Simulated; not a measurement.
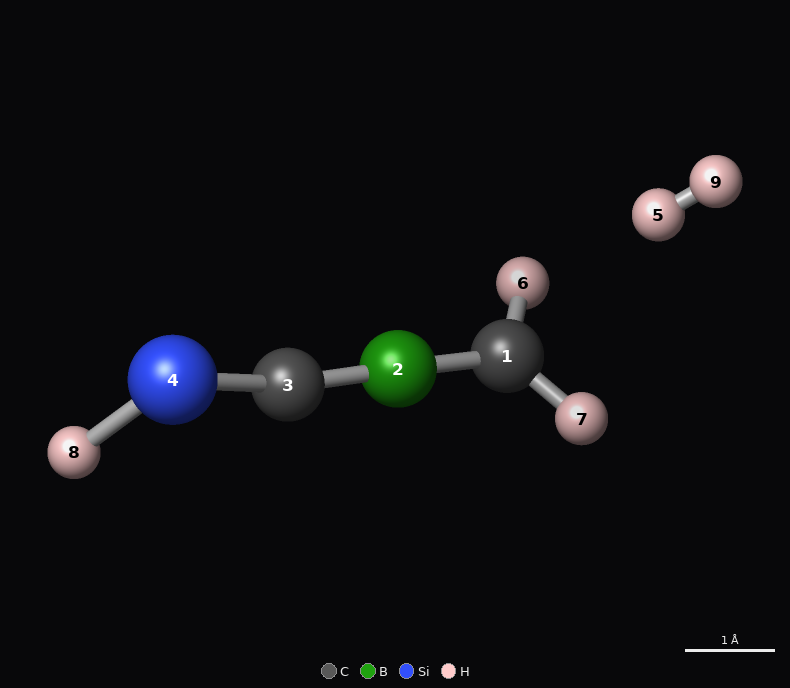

The atoms are numbered. The geometry was computed by an optimisation with PBE-D4/def2-SVP. No frequency run is at hand to confirm it as a minimum.

Estimate the angles B2–C1–H6, C1–B2–C3, B2–C3–Si4, C3–Si4–H8.

```
    angle  degrees
 B2–C1–H6    122.5
 C1–B2–C3    177.5
B2–C3–Si4    164.2
C3–Si4–H8    104.9
```

Cost: the run behind this (9 atoms in its input) needed 22 s on 2 threads of Arm Neoverse V2. The host was shared, so the time is rough. The program was a development build.
